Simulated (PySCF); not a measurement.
## Electronic structure of C$_{4}$H$_{6}$ClNSi (SMILES N#CC/C=C\[SiH2]Cl) in real space

```xyz
13

N    -2.4136   -1.7746   -1.4873
C    -1.9571   -1.1686   -0.6329
C    -1.3740   -0.3800    0.4261
C    -0.7530    0.8531   -0.1659
C     0.5523    1.0561   -0.2838
Si    1.9261   -0.1147    0.2599
Cl    3.6764    0.7790   -0.1874
H    -2.1710   -0.1088    1.1259
H    -0.6273   -0.9860    0.9431
H    -1.4670    1.5830   -0.5296
H     0.8676    1.9854   -0.7433
H     1.8805   -0.3333    1.7081
H     1.8556   -1.3901   -0.4505
```

Geometry: GFN2-xTB.

All numbers below come from CAM-B3LYP/def2-SVPD, SCF density, gas phase in PySCF.

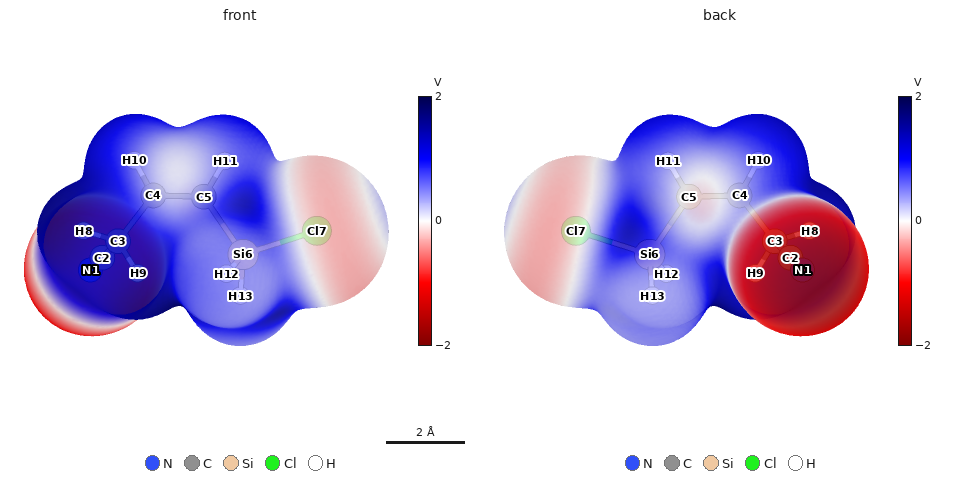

Figure 1. The molecular electrostatic potential painted on the density surface at 0.002 e/bohr³, seen from the front and from behind; the colour scale runs from red (negative) to blue (positive).

Q: Describe the electrostatic potential map.

A: The most negative region (about −1.8 V, or −42 kcal/mol for a unit charge) lies over N1, the most positive (about +1.7 V, or +39 kcal/mol for a unit charge) over Si6 and H9. Cl7 shows a σ-hole: about +0.2 V at the tip opposite its bond, against about −0.2 V on its flanks. N1 is a likely acceptor of a hydrogen bond.

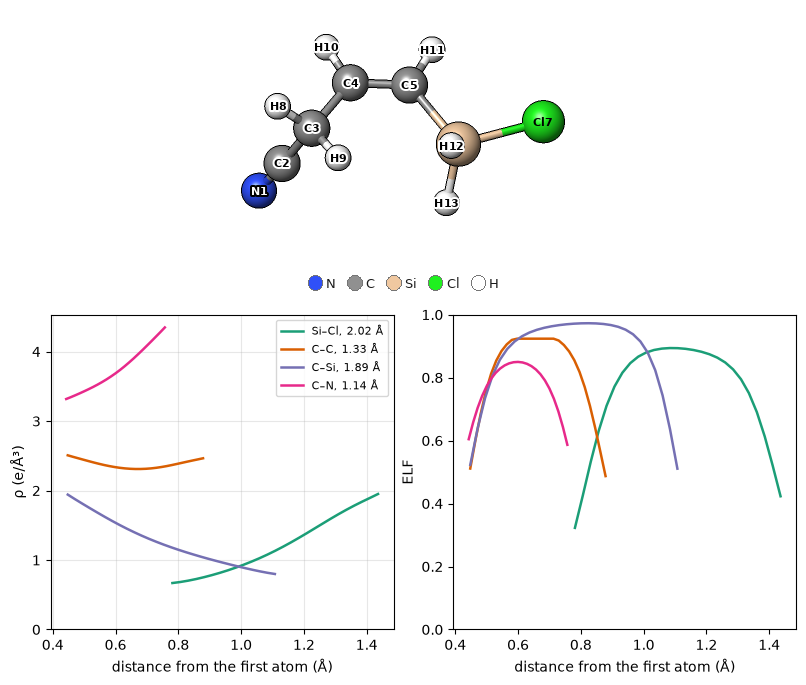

Figure 2. Electron density and ELF along straight lines between neighbouring atoms. The curves leave out the atomic cores. The structure is drawn too.

Q: Compare the contacts.

A: Si–Cl (2.02 Å): ρ is about 0.93 e/Å³ halfway; the ELF peaks at about 0.90 between the atoms; a shared but strongly polarised pair.
C–C (1.33 Å): ρ is about 2.3 e/Å³ halfway; the ELF peaks at about 0.90 between the atoms; a multiple bond.
C–Si (1.89 Å): ρ is about 0.96 e/Å³ halfway; the ELF peaks at about 1 between the atoms: a covalent bond.
C–N (1.14 Å): the density is about 3.6 e/Å³ at the midpoint; the ELF peaks at about 0.85 between the atoms; a multiple bond.

The TDDFT CAM-B3LYP/def2-SVPD run behind this (13 atoms in its input) needed 71 s of wall time on one thread of Intel Xeon at 2.7 GHz, with a peak memory of 0.9 GiB. The host was shared, so the time is rough.
